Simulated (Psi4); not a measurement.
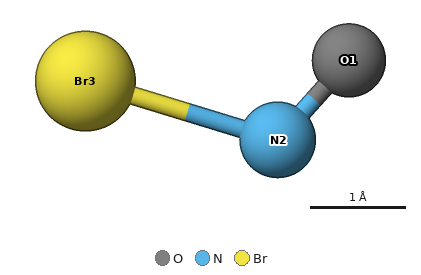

**Figure 1.** The input geometry (ball-and-stick view, seen on its broad side; atoms are numbered from 1 in the order of the input). Bond lengths as drawn: Br–N 2.12 Å and N–O 1.13 Å.

NBrO: geometry relaxation (part 1 of 4)

NBrO (nitrosyl bromide), SMILES O=NBr, computed with B97-3c/def2-mTZVP, RKS (Psi4 1.11).

The geometry comes from this level: PBE0-D4/def2-TZVP.

Input file (job.dat):
```
memory 1600 mb

molecule geom {
  O      0.941780    -0.646800     0.448530
  N     -0.044940    -0.636480    -0.092930
  Br    -0.896840     1.283280    -0.355590
  units angstrom
  symmetry c1
}

set geom_maxiter 60

e_tot = optimize("b97-3c")
```

Machine: 1 thread of Intel Xeon @ 2.50GHz (Skylake/Cascade Lake), 16 GiB of memory available, shared host.

Launched with:
```bash
psi4 -n 1 job.dat job.out
```

Output:
```
Psi4 1.11 release

gradient() will perform analytic gradient computation.

   => Loading Basis Set <=

    Name: DEF2-MTZVP
    Role: ORBITAL
    Keyword: BASIS

   => B973C: Empirical Dispersion <=

        s6 =       1.000000
        s8 =       1.500000
        a1 =       0.370000
        a2 =       4.100000
        s9 =       1.000000

         ---------------------------------------------------------
                                   SCF
                              RKS Reference
                        1 Threads,   1525 MiB Core
         ---------------------------------------------------------

  ==> Geometry <==

    Molecular point group: c1
    Full point group: Cs

    Geometry (in Angstrom), charge = 0, multiplicity = 1:

       Center              X                  Y                   Z               Mass
    ------------   -----------------  -----------------  -----------------  -----------------
         O            1.592821933369    -1.405980526324    -0.000000000000    15.994914619570
         N            0.467302342039    -1.395615106225    -0.000000000000    14.003074004430
         BR          -0.405744990077     0.532594088620     0.000000000000    78.918337600000

  Running in c1 symmetry.

  Rotational constants: A =      2.93946  B =      0.12754  C =      0.12224 [cm^-1]
  Rotational constants: A =  88122.80477  B =   3823.58588  C =   3664.58226 [MHz]
  Nuclear repulsion =  140.795785520346357

  Charge       = 0
  Multiplicity = 1
  Electrons    = 50
  Nalpha       = 25
  Nbeta        = 25

  ==> Algorithm <==

  SCF Algorithm Type is DF.
  DIIS enabled.
  MOM disabled.
  Fractional occupation disabled.
  Guess Type is SAD.
  Energy threshold   = 1.00e-08
  Density threshold  = 1.00e-08
  Integral threshold = 1.00e-12

  ==> Primary Basis <==

  Basis Set: DEF2-MTZVP
    Blend: DEF2-MTZVP
    Number of shells: 33
    Number of basis functions: 79
    Number of Cartesian functions: 85
    Spherical Harmonics?: true
    Max angular momentum: 2

  ==> DFT Potential <==

   => LibXC <=

    Version 7.1.2

   => Composite Functional: B973C <=

    Deriv               =              1
    GGA                 =           TRUE
    Meta                =          FALSE

    Exchange Hybrid     =          FALSE
    MP2 Hybrid          =          FALSE

   => Exchange-Correlation Functionals <=

   => LibXC Density Thresholds  <==

    XC_GGA_XC_B97_3C:  1.00E-14

   => Molecular Quadrature <=

    Radial Scheme          =       TREUTLER
    Pruning Scheme         =           NONE
    Nuclear Scheme         =       TREUTLER

    Blocking Scheme        =         OCTREE
    BS radius alpha        =              1
    Pruning alpha          =              1
    Radial Points          =             75
    Spherical Points       =            302
    Total Points           =          64158
    Total Blocks           =            552
    Max Points             =            256
    Max Functions          =             76
    Weights Tolerance      =       1.00E-15

   => Loading Basis Set <=

    Name: (DEF2-MTZVP AUX)
    Role: JKFIT
    Keyword: DF_BASIS_SCF

  ==> Integral Setup <==

  DFHelper Memory: AOs need 0.022 GiB; user supplied 1.002 GiB.
  SCF_SUBTYPE=INCORE selected. In-core MEM_DF algorithm will be used.
  Using in-core AOs.

  ==> MemDFJK: Density-Fitted J/K Matrices <==

    J tasked:                   Yes
    K tasked:                    No
    wK tasked:                   No
    Memory [MiB]:              1026
    Algorithm:                 Core
    Schwarz Cutoff:           1E-12
    Mask sparsity (%):       2.3073
    Fitting Condition:        1E-10

   => Auxiliary Basis Set <=

  Basis Set: (DEF2-MTZVP AUX)
    Blend: DEF2-UNIVERSAL-JKFIT
    Number of shells: 110
    Number of basis functions: 420
    Number of Cartesian functions: 557
    Spherical Harmonics?: true
    Max angular momentum: 5

  Cached 100.0% of DFT collocation blocks in 0.116 [GiB].

  Minimum eigenvalue in the overlap matrix is 2.2786468341E-03.
  Reciprocal condition number of the overlap matrix is 4.6404191098E-04.
    Using symmetric orthogonalization.

  ==> Pre-Iterations <==

  SCF Guess: Superposition of Atomic Densities via on-the-fly atomic UHF (no occupation information).

   -------------------------
    Irrep   Nso     Nmo
   -------------------------
     A         79      79
   -------------------------
    Total      79      79
   -------------------------

  ==> Iterations <==

                           Total Energy        Delta E     RMS |[F,P]|

   @DF-RKS iter SAD: -2703.21439631633029   -2.70321e+03   0.00000e+00
   @DF-RKS iter   1: -2704.45290332284321   -1.23851e+00   2.13780e-02 ADIIS/DIIS
   @DF-RKS iter   2: -2701.73050991704667    2.72239e+00   3.34610e-02 ADIIS/DIIS
   @DF-RKS iter   3: -2704.32302594178691   -2.59252e+00   1.28925e-02 ADIIS/DIIS
   @DF-RKS iter   4: -2704.87883880753952   -5.55813e-01   5.22633e-03 ADIIS/DIIS
   @DF-RKS iter   5: -2704.87127934935143    7.55946e-03   5.52996e-03 ADIIS/DIIS
   @DF-RKS iter   6: -2704.93472219922296   -6.34428e-02   1.15123e-03 ADIIS/DIIS
   @DF-RKS iter   7: -2704.93984918874594   -5.12699e-03   2.72698e-04 ADIIS/DIIS
   @DF-RKS iter   8: -2704.94014859284425   -2.99404e-04   6.01503e-05 DIIS
   @DF-RKS iter   9: -2704.94016044359432   -1.18508e-05   1.19311e-05 DIIS
   @DF-RKS iter  10: -2704.94016098286511   -5.39271e-07   2.14596e-06 DIIS
   @DF-RKS iter  11: -2704.94016099836062   -1.54955e-08   1.09590e-06 DIIS
   @DF-RKS iter  12: -2704.94016100373074   -5.37011e-09   8.87330e-08 DIIS
   @DF-RKS iter  13: -2704.94016100376666   -3.59250e-11   9.90560e-09 DIIS
  Energy and wave function converged.

  ==> Post-Iterations <==

   Electrons on quadrature grid:
      Ntotal   =   50.0000017284 ; deviation = 1.728e-06

    Orbital Energies [Eh]
    ---------------------

    Doubly Occupied:

       1A   -480.855090     2A    -61.921161     3A    -55.874785
       4A    -55.872379     5A    -55.871172     6A    -18.913977
       7A    -14.198592     8A     -8.443953     9A     -6.326530
      10A     -6.318563    11A     -6.314906    12A     -2.532524
      13A     -2.531148    14A     -2.528549    15A     -2.522714
      16A     -2.522473    17A     -1.227622    18A     -0.721475
      19A     -0.636424    20A     -0.520534    21A     -0.515080
      22A     -0.482630    23A     -0.267924    24A     -0.261362
      25A     -0.253622

    Virtual:

      26A     -0.175397    27A     -0.121273    28A      0.130208
      29A      0.204261    30A      0.211714    31A      0.219106
      32A      0.228637    33A      0.257966    34A      0.272851
      35A      0.285564    36A      0.308195    37A      0.334953
      38A      0.380910    39A      0.400743    40A      0.423786
      41A      0.425939    42A      0.444836    43A      0.477590
      44A      0.524400    45A      0.538093    46A      0.581272
      47A      0.611495    48A      0.738493    49A      0.788260
      50A      0.819054    51A      1.455259    52A      1.467216
      53A      1.521027    54A      1.569263    55A      1.580495
      56A      1.599404    57A      1.743248    58A      1.814421
      59A      1.886524    60A      1.909266    61A      2.019057
      62A      2.034105    63A      2.148692    64A      2.232348
      65A      2.334193    66A      2.367427    67A      2.554777
      68A      2.560030    69A      2.616547    70A      2.628262
      71A      2.731892    72A      2.779039    73A      2.867053
      74A      2.919551    75A      3.057041    76A      3.936550
      77A      7.004355    78A     31.249376    79A     43.128411

    Final Occupation by Irrep:
              A
    DOCC [    25 ]
    NA   [    25 ]
    NB   [    25 ]

  @DF-RKS Final Energy: -2704.94016100376666

   => Energetics <=

    Nuclear Repulsion Energy =            140.7957855203463566
    One-Electron Energy =               -4041.1962343418767887
    Two-Electron Energy =                1303.0570685589962068
    DFT Exchange-Correlation Energy =    -107.5852549507325335
    Empirical Dispersion Energy =          -0.0115257905000981
    VV10 Nonlocal Energy =                  0.0000000000000000
    Total Energy =                      -2704.9401610037666615

Computation Completed

Properties will be evaluated at   0.000000,   0.000000,   0.000000 [a0]

Properties computed using the SCF density matrix

 Multipole Moments:

 ------------------------------------------------------------------------------------
     Multipole            Electronic (a.u.)      Nuclear  (a.u.)        Total (a.u.)
 ------------------------------------------------------------------------------------

 L = 1.  Multiply by 2.5417464519 to convert [e a0] to [Debye]
 Dipole X            :         -2.9800643            3.4253501            0.4452858
 Dipole Y            :          3.9452712           -4.4906636           -0.5453924
 Dipole Z            :         -0.0000000           -0.0000000           -0.0000000
 Magnitude           :                                                    0.7040826

 ------------------------------------------------------------------------------------

	total time  =          5 seconds =       0.08 minutes

         ------------------------------------------------------------
                                   SCF GRAD
         ------------------------------------------------------------

  ==> Geometry <==

    Molecular point group: c1
    Full point group: Cs

    Geometry (in Angstrom), charge = 0, multiplicity = 1:

       Center              X                  Y                   Z               Mass
    ------------   -----------------  -----------------  -----------------  -----------------
         O            1.592821933369    -1.405980526324    -0.000000000000    15.994914619570
         N            0.467302342039    -1.395615106225    -0.000000000000    14.003074004430
         BR          -0.405744990077     0.532594088620     0.000000000000    78.918337600000

  Nuclear repulsion =  140.795785520346385

  ==> Basis Set <==

  Basis Set: DEF2-MTZVP
    Blend: DEF2-MTZVP
    Number of shells: 33
    Number of basis functions: 79
    Number of Cartesian functions: 85
    Spherical Harmonics?: true
    Max angular momentum: 2

  ==> DFJKGrad: Density-Fitted SCF Gradients <==

    Gradient:                    1
    J tasked:                  Yes
    K tasked:                   No
    wK tasked:                  No
    Integrals threads:           1
    Memory [MiB]:             1144
    Schwarz Cutoff:          1E-12
    Fitting Condition:       1E-10

   => Auxiliary Basis Set <=

  Basis Set: (DEF2-MTZVP AUX)
    Blend: DEF2-UNIVERSAL-JKFIT
    Number of shells: 110
    Number of basis functions: 420
    Number of Cartesian functions: 557
    Spherical Harmonics?: true
    Max angular momentum: 5

   => Molecular Quadrature <=

    Radial Scheme          =       TREUTLER
    Pruning Scheme         =           NONE
    Nuclear Scheme         =       TREUTLER

    Blocking Scheme        =         OCTREE
    BS radius alpha        =              1
    Pruning alpha          =              1
    Radial Points          =             75
    Spherical Points       =            302
    Total Points           =          64158
    Total Blocks           =            552
    Max Points             =            256
    Max Functions          =             76
    Weights Tolerance      =       1.00E-15

  -Total Gradient:
     Atom            X                  Y                   Z
    ------   -----------------  -----------------  -----------------
       1       -0.037972736891     0.002935643940    -0.000000000000
       2        0.032171236294     0.006427798356     0.000000000000
       3        0.005824013962    -0.009453639293    -0.000000000000

	total time  =          1 seconds =       0.02 minutes

    			-----------------------------------------

    			 OPTKING 3.0: for geometry optimizations

    			        with contributions from

    			-----------------------------------------

	                            ===> Fragment 1 <==

	 Z (Atomic Numbers)          Masses                          Geom
	       8.000000            15.994915          3.00999722 -2.65691813 -0.00000000
	       7.000000            14.003074          0.88307344 -2.63733033 -0.00000000
	      35.000000            78.918338         -0.76674691  1.00645696  0.00000000

	 - Coordinate -           - BOHR/RAD -       - ANG/DEG -
	 R(1,2)           =         2.127014           1.125567
	 R(2,3)           =         3.999887           2.116649
	 B(1,2,3)         =         2.005166         114.887536

	        --- Internal Coordinate Step in ANG or DEG, aJ/ANG or AJ/DEG ---
	-------------------------------------------------------------------------------
	           Coordinate      Previous         Force          Change          New
	           ----------      --------        ------          ------        ------
	               R(1,2)       1.12557        0.31307        0.01310       1.13867
	               R(2,3)       2.11665        0.09052        0.05009       2.16674
	             B(1,2,3)     114.88754        0.00043        1.26945     116.15698
	-------------------------------------------------------------------------------

	                                 ==> Convergence Check <==

	Measures of convergence in internal coordinates in au.

	Criteria marked as inactive (o), active & met (*), and active & unmet ( ).

	----------------------------------------------------------------------------------------------~
	   Step    Total Energy     Delta E     Max Force     RMS Force      Max Disp      RMS Disp   ~
	----------------------------------------------------------------------------------------------~
	  Convergence Criteria     1.00e-06 *    3.00e-04 *             o    1.20e-03 *             o~
	----------------------------------------------------------------------------------------------~
	     1   -2704.94016100   -2.70e+03      3.80e-02      2.31e-02 o    9.47e-02      5.79e-02 o  ~
	----------------------------------------------------------------------------------------------

Next Geometry in Ang
	Fragment 1 (Ang)

	    O   1.6132873858  -1.4299808566  -0.0000000000
	    N   0.4749376324  -1.4029812662  -0.0000000000
	   Br  -0.4338457329   0.5639605788   0.0000000000

    Structure for next step:
    Molecular point group: c1
    Full point group: Cs

    Geometry (in Angstrom), charge = 0, multiplicity = 1:

    O            1.629661452636    -1.448236697745    -0.000000000000
    N            0.491311699247    -1.421237107292    -0.000000000000
    BR          -0.417471666021     0.545704737711     0.000000000000

gradient() will perform analytic gradient computation.

  ==> Geometry <==

    Molecular point group: c1
    Full point group: Cs

    Geometry (in Angstrom), charge = 0, multiplicity = 1:

       Center              X                  Y                   Z               Mass
    ------------   -----------------  -----------------  -----------------  -----------------
         O            1.629661452636    -1.448236697745    -0.000000000000    15.994914619570
         N            0.491311699247    -1.421237107292    -0.000000000000    14.003074004430
         BR          -0.417471666021     0.545704737711     0.000000000000    78.918337600000

  Running in c1 symmetry.

  Rotational constants: A =      2.94903  B =      0.12108  C =      0.11630 [cm^-1]
  Rotational constants: A =  88409.66744  B =   3629.78469  C =   3486.63589 [MHz]
  Nuclear repulsion =  137.709750551733833

  Charge       = 0
  Multiplicity = 1
  Electrons    = 50
  Nalpha       = 25
  Nbeta        = 25

  ==> Algorithm <==

  SCF Algorithm Type is DF.
  DIIS enabled.
  MOM disabled.
  Fractional occupation disabled.
  Guess Type is READ.
  Energy threshold   = 1.00e-08
  Density threshold  = 1.00e-08
  Integral threshold = 1.00e-12

   => Molecular Quadrature <=

    Radial Scheme          =       TREUTLER
    Pruning Scheme         =           NONE
    Nuclear Scheme         =       TREUTLER

    Blocking Scheme        =         OCTREE
    BS radius alpha        =              1
    Pruning alpha          =              1
    Radial Points          =             75
    Spherical Points       =            302
    Total Points           =          64167
    Total Blocks           =            551
    Max Points             =            256
    Max Functions          =             76
    Weights Tolerance      =       1.00E-15

   => Loading Basis Set <=

    Name: DEF2-MTZVP
    Role: ORBITAL
    Keyword: BASIS

  Reading orbitals from file scr/output.180.npy, no projection.

  ==> Integral Setup <==

  DFHelper Memory: AOs need 0.022 GiB; user supplied 1.003 GiB.
  SCF_SUBTYPE=INCORE selected. In-core MEM_DF algorithm will be used.
  Using in-core AOs.

  ==> MemDFJK: Density-Fitted J/K Matrices <==

    J tasked:                   Yes
    K tasked:                    No
    wK tasked:                   No
    Memory [MiB]:              1026
    Algorithm:                 Core
    Schwarz Cutoff:           1E-12
    Mask sparsity (%):       2.4996
    Fitting Condition:        1E-10

   => Auxiliary Basis Set <=

  Basis Set: (DEF2-MTZVP AUX)
    Blend: DEF2-UNIVERSAL-JKFIT
    Number of shells: 110
    Number of basis functions: 420
    Number of Cartesian functions: 557
    Spherical Harmonics?: true
    Max angular momentum: 5

  Cached 100.0% of DFT collocation blocks in 0.115 [GiB].

  Minimum eigenvalue in the overlap matrix is 2.3624218380E-03.
  Reciprocal condition number of the overlap matrix is 4.8682273057E-04.
    Using symmetric orthogonalization.

  ==> Pre-Iterations <==
```

The Psi4 run behind this (3 atoms in its input) took 20 s of wall time on one thread of Intel Xeon Platinum 8259CL (Skylake/Cascade Lake). The machine was shared with other jobs, which can slow a run.
